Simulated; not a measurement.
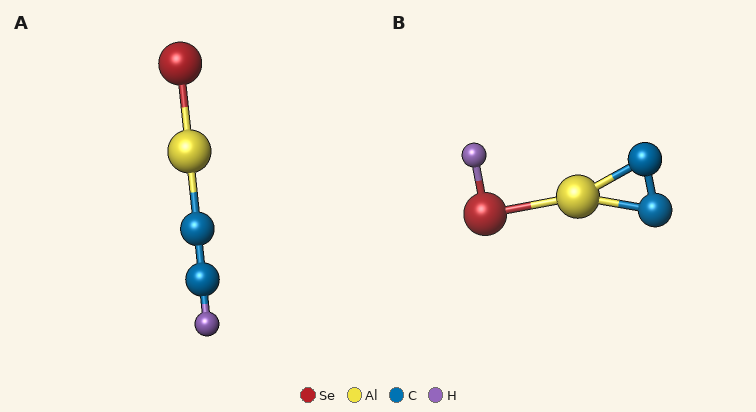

2 stationary structures of one formula. Geometries: PBE-D4/def2-SVP. Electronic energies: PBE-D4/def2-SVP, without zero-point energy. No frequency run is at hand to confirm each as a minimum.

### Rank them by energy, lowest first.

A is lowest (C∞v); B lies 45.2 kcal/mol above it (Cs).

Run times: of two timed runs behind this (inputs of 5 atoms), the shorter took 4.7 s of wall time and the longer 12 s, on 2 threads of Intel Xeon Platinum 8559C. The hosts were shared with other jobs. The program was a development build.
